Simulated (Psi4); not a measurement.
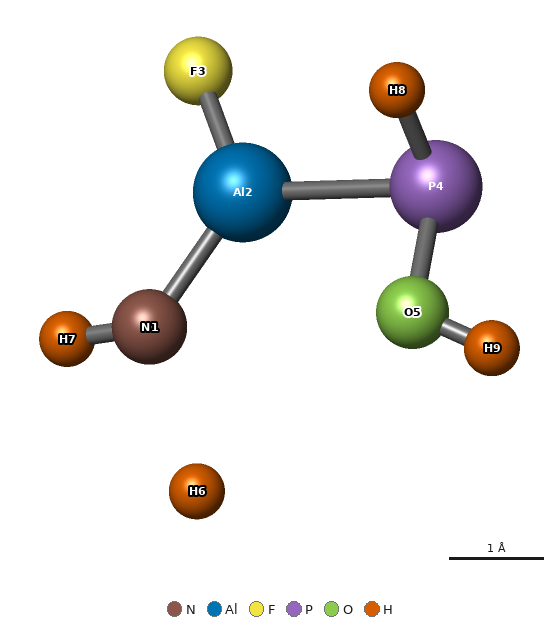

The structure as given in the input (ball-and-stick view, seen at a tilt; atoms are numbered from 1 in the order of the input). Sticks mark near contacts. Bond lengths as drawn: Al–F 1.65 Å, Al–N 1.75 Å, Al–P 2.33 Å, H–N 1.01 Å, H–O 0.96 Å, H–P 1.43 Å and O–P 1.68 Å.

Single-point calculation of AlPNH4OF (part 1 of 2)

- system: AlPNH4OF
- method: TPSSh/def2-SVP, UKS, dispersion D3(BJ) (Psi4 1.11)

**Input (alfh4nop.in)**
```
memory 1.6 GB

molecule {
  0 1
  N      2.203548     0.142895     0.270312
  Al     1.596748    -1.434605     0.741312
  F      2.619648    -2.539105     1.422112
  P     -0.608352    -2.057805     0.297712
  O     -1.175552    -0.510605    -0.015388
  H      0.893900     1.722700    -0.565900
  H      3.146048     0.477195     0.383712
  H     -0.928852    -2.171905     1.686412
  H     -1.943752    -0.568705    -0.588488
  symmetry c1
}

set globals {
  reference uks
  guess_mix true
}

set reference uhf
set stability_analysis follow
set max_attempts 5
energy("scf/def2-SVP")
set reference uks
set stability_analysis none
set guess read
set guess_mix false

energy("tpssh-d3bj2b/def2-SVP")
```

Launch command:
```bash
psi4 alfh4nop.in alfh4nop.out -n 1
```

**The program's output**
```
Psi4 1.11 release

   => Loading Basis Set <=

    Name: DEF2-SVP
    Role: ORBITAL
    Keyword: BASIS

         ---------------------------------------------------------
                                   SCF
                              UHF Reference
                        1 Threads,   1525 MiB Core
         ---------------------------------------------------------

  ==> Geometry <==

    Molecular point group: c1
    Full point group: C1

    Geometry (in Angstrom), charge = 0, multiplicity = 1:

       Center              X                  Y                   Z               Mass
    ------------   -----------------  -----------------  -----------------  -----------------
         N            1.417490921320     1.561092596047    -0.276644119694    14.003074004430
         AL           0.810690921320    -0.016407403953     0.194355880306    26.981538530000
         F            1.833590921320    -1.120907403953     0.875155880306    18.998403162730
         P           -1.394409078680    -0.639607403953    -0.249244119694    30.973761998420
         O           -1.961609078680     0.907592596047    -0.562344119694    15.994914619570
         H            0.107842921320     3.140897596047    -1.112856119694     1.007825032230
         H            2.359990921320     1.895392596047    -0.163244119694     1.007825032230
         H           -1.714909078680    -0.753707403953     1.139455880306     1.007825032230
         H           -2.729809078680     0.849492596047    -1.135444119694     1.007825032230

  Running in c1 symmetry.

  Rotational constants: A =      0.15241  B =      0.06339  C =      0.04542 [cm^-1]
  Rotational constants: A =   4569.01022  B =   1900.46293  C =   1361.72647 [MHz]
  Nuclear repulsion =  272.655680241073014

  Charge       = 0
  Multiplicity = 1
  Electrons    = 56
  Nalpha       = 28
  Nbeta        = 28

  ==> Algorithm <==

  SCF Algorithm Type is DF.
  DIIS enabled.
  MOM disabled.
  Fractional occupation disabled.
  Guess Type is SAD.
  Energy threshold   = 1.00e-06
  Density threshold  = 1.00e-06
  Integral threshold = 1.00e-12

  ==> Primary Basis <==

  Basis Set: DEF2-SVP
    Blend: DEF2-SVP
    Number of shells: 46
    Number of basis functions: 98
    Number of Cartesian functions: 103
    Spherical Harmonics?: true
    Max angular momentum: 2

   => Loading Basis Set <=

    Name: (DEF2-SVP AUX)
    Role: JKFIT
    Keyword: DF_BASIS_SCF

  ==> Integral Setup <==

  DFHelper Memory: AOs need 0.041 GiB; user supplied 1.118 GiB.
  SCF_SUBTYPE=INCORE selected. In-core MEM_DF algorithm will be used.
  Using in-core AOs.

  ==> MemDFJK: Density-Fitted J/K Matrices <==

    J tasked:                   Yes
    K tasked:                   Yes
    wK tasked:                   No
    Memory [MiB]:              1144
    Algorithm:                 Core
    Schwarz Cutoff:           1E-12
    Mask sparsity (%):       8.1216
    Fitting Condition:        1E-10

   => Auxiliary Basis Set <=

  Basis Set: (DEF2-SVP AUX)
    Blend: DEF2-UNIVERSAL-JKFIT
    Number of shells: 175
    Number of basis functions: 559
    Number of Cartesian functions: 669
    Spherical Harmonics?: true
    Max angular momentum: 4

  Minimum eigenvalue in the overlap matrix is 1.2798620885E-02.
  Reciprocal condition number of the overlap matrix is 2.9819732381E-03.
    Using symmetric orthogonalization.

  ==> Pre-Iterations <==

  SCF Guess: Superposition of Atomic Densities via on-the-fly atomic UHF (no occupation information).

   -------------------------
    Irrep   Nso     Nmo
   -------------------------
     A         98      98
   -------------------------
    Total      98      98
   -------------------------

  ==> Iterations <==

                           Total Energy        Delta E     RMS |[F,P]|

   @DF-UHF iter SAD:  -811.67761898902461   -8.11678e+02   0.00000e+00
  Mixing beta HOMO/LUMO orbitals (28,29)
   @DF-UHF iter   1:  -812.90120689417688   -1.22359e+00   7.79363e-03 DIIS/ADIIS
   @DF-UHF iter   2:  -812.76478480823653    1.36422e-01   8.95532e-03 DIIS/ADIIS
   @DF-UHF iter   3:  -812.73333931623904    3.14455e-02   1.01096e-02 DIIS/ADIIS
   @DF-UHF iter   4:  -813.23691627985932   -5.03577e-01   8.66244e-04 DIIS/ADIIS
   @DF-UHF iter   5:  -813.24678543436801   -9.86915e-03   4.73255e-04 DIIS/ADIIS
   @DF-UHF iter   6:  -813.25030715903904   -3.52172e-03   3.28749e-04 DIIS/ADIIS
   @DF-UHF iter   7:  -813.25266893564844   -2.36178e-03   2.09103e-04 DIIS/ADIIS
   @DF-UHF iter   8:  -813.25425711045295   -1.58817e-03   2.60210e-04 DIIS/ADIIS
   @DF-UHF iter   9:  -813.25202192361246    2.23519e-03   1.22868e-04 DIIS/ADIIS
   @DF-UHF iter  10:  -813.25207584427881   -5.39207e-05   8.45781e-05 DIIS
   @DF-UHF iter  11:  -813.25237075367181   -2.94909e-04   5.15870e-05 DIIS
   @DF-UHF iter  12:  -813.25258098657673   -2.10233e-04   3.08375e-05 DIIS
   @DF-UHF iter  13:  -813.25268340313278   -1.02417e-04   1.36880e-05 DIIS
   @DF-UHF iter  14:  -813.25270474655156   -2.13434e-05   4.22543e-06 DIIS
   @DF-UHF iter  15:  -813.25270620227195   -1.45572e-06   1.56372e-06 DIIS
   @DF-UHF iter  16:  -813.25270627082125   -6.85493e-08   8.25716e-07 DIIS
  Energy and wave function converged.

    Negative totally symmetric eigenvalue detected: -0.227341
    Wavefunction unstable!
    Lowest UHF->UHF stability eigenvalues:
       A -0.227341

    Rotating orbitals by 0.5 * pi / 2 radians along unstable eigenvector.
    Running SCF again with the rotated orbitals.
   @DF-UHF iter  17:  -813.15627169614606   -8.13156e+02   2.80824e-03 DIIS/ADIIS
   @DF-UHF iter  18:  -813.30789364331611   -1.51622e-01   1.14033e-03 DIIS/ADIIS
   @DF-UHF iter  19:  -813.33184072292306   -2.39471e-02   4.22430e-04 DIIS/ADIIS
   @DF-UHF iter  20:  -813.33441637696376   -2.57565e-03   1.36702e-04 DIIS/ADIIS
   @DF-UHF iter  21:  -813.33476558285122   -3.49206e-04   4.65251e-05 DIIS
   @DF-UHF iter  22:  -813.33482634796371   -6.07651e-05   2.35941e-05 DIIS
   @DF-UHF iter  23:  -813.33484208196933   -1.57340e-05   2.18177e-05 DIIS
   @DF-UHF iter  24:  -813.33485705184148   -1.49699e-05   2.14395e-05 DIIS
   @DF-UHF iter  25:  -813.33488305097444   -2.59991e-05   2.12679e-05 DIIS
   @DF-UHF iter  26:  -813.33493730877797   -5.42578e-05   2.09670e-05 DIIS
   @DF-UHF iter  27:  -813.33508588470761   -1.48576e-04   2.03763e-05 DIIS
   @DF-UHF iter  28:  -813.33521452268428   -1.28638e-04   2.01431e-05 DIIS
   @DF-UHF iter  29:  -813.33524432939100   -2.98067e-05   1.93672e-05 DIIS
   @DF-UHF iter  30:  -813.33572136746341   -4.77038e-04   2.01058e-04 DIIS/ADIIS
   @DF-UHF iter  31:  -813.33577804902802   -5.66816e-05   1.36350e-04 DIIS/ADIIS
   @DF-UHF iter  32:  -813.33575649795819    2.15511e-05   1.46580e-04 DIIS/ADIIS
   @DF-UHF iter  33:  -813.33576115116284   -4.65320e-06   2.21734e-04 DIIS/ADIIS
   @DF-UHF iter  34:  -813.33571087926396    5.02719e-05   2.53596e-04 DIIS/ADIIS
   @DF-UHF iter  35:  -813.33571212183438   -1.24257e-06   2.53693e-04 DIIS/ADIIS
   @DF-UHF iter  36:  -813.33570513194013    6.98989e-06   2.56107e-04 DIIS/ADIIS
   @DF-UHF iter  37:  -813.33592669482744   -2.21563e-04   1.57857e-04 DIIS/ADIIS
   @DF-UHF iter  38:  -813.33606524329412   -1.38548e-04   1.00386e-05 DIIS
   @DF-UHF iter  39:  -813.33609063490269   -2.53916e-05   1.21570e-04 DIIS/ADIIS
   @DF-UHF iter  40:  -813.33619141436589   -1.00779e-04   3.52255e-05 DIIS
   @DF-UHF iter  41:  -813.33620527284347   -1.38585e-05   2.60431e-05 DIIS
   @DF-UHF iter  42:  -813.33621033279314   -5.05995e-06   2.74965e-06 DIIS
   @DF-UHF iter  43:  -813.33621052325930   -1.90466e-07   3.80095e-06 DIIS
   @DF-UHF iter  44:  -813.33621063253804   -1.09279e-07   3.52479e-07 DIIS
    Wavefunction stable under totally symmetric rotations.
    Lowest totally symmetric eigenvalue: 0.004863
    Lowest UHF->UHF stability eigenvalues:
       A 0.004863

    Stability analysis over.

  ==> Post-Iterations <==

   @Spin Contamination Metric:   9.182734877E-01
   @S^2 Expected:                0.000000000E+00
   @S^2 Observed:                9.182734877E-01
   @S   Expected:                0.000000000E+00
   @S   Observed:                0.000000000E+00

    Orbital Energies [Eh]
    ---------------------

    Alpha Occupied:

       1A    -79.937473     2A    -58.483281     3A    -26.249074
       4A    -20.561327     5A    -15.582098     6A     -7.504080
       7A     -5.403621     8A     -5.401934     9A     -5.401169
      10A     -4.917042    11A     -3.236148    12A     -3.234748
      13A     -3.234495    14A     -1.514336    15A     -1.333268
      16A     -1.113653    17A     -0.827325    18A     -0.681173
      19A     -0.657412    20A     -0.631097    21A     -0.629442
      22A     -0.626537    23A     -0.578676    24A     -0.545938
      25A     -0.539394    26A     -0.447017    27A     -0.423590
      28A     -0.349095

    Alpha Virtual:

      29A      0.085634    30A      0.102844    31A      0.115269
      32A      0.130440    33A      0.187446    34A      0.210343
      35A      0.235288    36A      0.252618    37A      0.289479
      38A      0.343963    39A      0.458233    40A      0.469462
      41A      0.516639    42A      0.539501    43A      0.559519
      44A      0.606438    45A      0.675520    46A      0.727839
      47A      0.773023    48A      0.788160    49A      0.806642
      50A      0.831504    51A      0.847232    52A      0.861841
      53A      0.896246    54A      0.902244    55A      0.926859
      56A      0.945281    57A      1.024035    58A      1.041107
      59A      1.053125    60A      1.159765    61A      1.201111
      62A      1.236362    63A      1.289034    64A      1.318367
      65A      1.345763    66A      1.431274    67A      1.574360
      68A      1.586153    69A      1.607073    70A      1.667411
      71A      1.682679    72A      1.712990    73A      1.745293
      74A      1.756261    75A      1.818959    76A      1.841654
      77A      1.862511    78A      2.003042    79A      2.020797
      80A      2.056789    81A      2.423887    82A      2.430236
      83A      2.513837    84A      2.560990    85A      2.664580
      86A      2.864868    87A      3.008714    88A      3.069158
      89A      3.287553    90A      3.332575    91A      3.457786
      92A      3.484514    93A      3.488384    94A      3.555096
      95A      3.571168    96A      3.597021    97A      3.885997
      98A      4.106995

    Beta Occupied:

       1A    -79.937511     2A    -58.483013     3A    -26.248517
       4A    -20.561454     5A    -15.550291     6A     -7.504126
       7A     -5.403650     8A     -5.402003     9A     -5.401280
      10A     -4.916480    11A     -3.236012    12A     -3.234930
      13A     -3.233036    14A     -1.512702    15A     -1.333519
      16A     -0.999577    17A     -0.827443    18A     -0.676126
      19A     -0.657039    20A     -0.626794    21A     -0.624926
      22A     -0.604858    23A     -0.578933    24A     -0.544578
      25A     -0.480395    26A     -0.424236    27A     -0.396020
      28A     -0.348508

    Beta Virtual:

      29A      0.060800    30A      0.102422    31A      0.123688
      32A      0.132153    33A      0.194352    34A      0.212727
      35A      0.239103    36A      0.264214    37A      0.296011
      38A      0.356368    39A      0.457162    40A      0.472469
      41A      0.515055    42A      0.542793    43A      0.568838
      44A      0.611431    45A      0.636223    46A      0.678838
      47A      0.735287    48A      0.774136    49A      0.806412
      50A      0.831424    51A      0.849752    52A      0.872857
      53A      0.903517    54A      0.912278    55A      0.941295
      56A      0.957363    57A      1.049801    58A      1.069977
      59A      1.084075    60A      1.195673    61A      1.203296
      62A      1.238822    63A      1.294021    64A      1.326546
      65A      1.345535    66A      1.431397    67A      1.573318
      68A      1.586091    69A      1.602073    70A      1.611550
      71A      1.642409    72A      1.683711    73A      1.698303
      74A      1.712365    75A      1.788560    76A      1.841663
      77A      1.861057    78A      1.995613    79A      2.003351
      80A      2.058320    81A      2.424086    82A      2.456366
      83A      2.560937    84A      2.605312    85A      2.749913
      86A      2.892162    87A      3.067264    88A      3.071015
      89A      3.287375    90A      3.332477    91A      3.457693
      92A      3.485065    93A      3.489154    94A      3.555668
      95A      3.591158    96A      3.603730    97A      3.887728
      98A      4.106991

    Final Occupation by Irrep:
              A
    DOCC [    28 ]
    SOCC [     0 ]
    NA   [    28 ]
    NB   [    28 ]

  @DF-UHF Final Energy:  -813.33621063253804

   => Energetics <=

    Nuclear Repulsion Energy =            272.6556802410730143
    One-Electron Energy =               -1672.1918549512715799
    Two-Electron Energy =                 586.1999640776605247
    Total Energy =                       -813.3362106325380410

  UHF NO Occupations:
  HONO-2 :   26  A 1.9982724
  HONO-1 :   27  A 1.9976782
  HONO-0 :   28  A 1.3020914
  LUNO+0 :   29  A 0.6979086
  LUNO+1 :   30  A 0.0023218
  LUNO+2 :   31  A 0.0017276
  LUNO+3 :   32  A 0.0006840

Computation Completed

Properties will be evaluated at   0.000000,   0.000000,   0.000000 [a0]

Properties computed using the SCF density matrix

 Multipole Moments:

 ------------------------------------------------------------------------------------
     Multipole            Electronic (a.u.)      Nuclear  (a.u.)        Total (a.u.)
 ------------------------------------------------------------------------------------
```

Timing: the Psi4 run behind this (9 atoms in its input) took 67 s (wall time) on one thread of AMD EPYC 7R43 (Zen 3). The host was shared with other jobs, which can slow a run.
